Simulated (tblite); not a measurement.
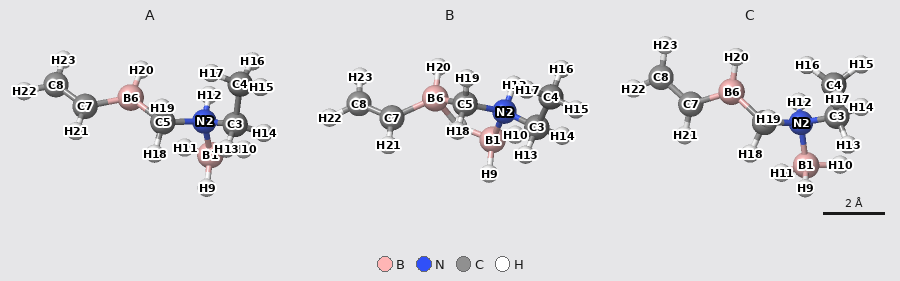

3 geometries from one relaxation of C$_{5}$H$_{15}$B$_{2}$N, in shuffled order. Style: ball-and-stick. Shown at a tilt.

All numbers below come from GFN2-xTB geometry optimisation, gas phase in tblite 0.8.0. 

Q: Put them in the order of the run, from the start to the converged end.

A: C, A, B. They are steps 0, 109, 221, at +30.7 kcal/mol, +7.29 kcal/mol relative to the last. The largest move after the best rigid fit is that of H15, 1.85 Å. By element the largest moves are H 1.85 Å, B 1.03 Å, C 0.89 Å, N 0.45 Å. Near-neighbour distances that change, for instance: B6–H11 3.561 → 1.475 Å, B1–B6 3.564 → 2.417 Å, B1–H11 1.174 → 1.263 Å, N2–C5 1.414 → 1.473 Å. Bond angles that change, for instance: N2–B1–H11 113.6° → 100.2°, N2–C5–B6 114.6° → 102.0°, B1–N2–C3 105.1° → 115.2°. Groups turn about N2–C5 by about 75°, C3–C4 by about 45°, N2–C3 by about 30°. Over 221 geometry steps the energy falls by 30.7 kcal/mol. Cost: 2.8 s on 1 thread of Arm Neoverse N1, with other jobs on the host.
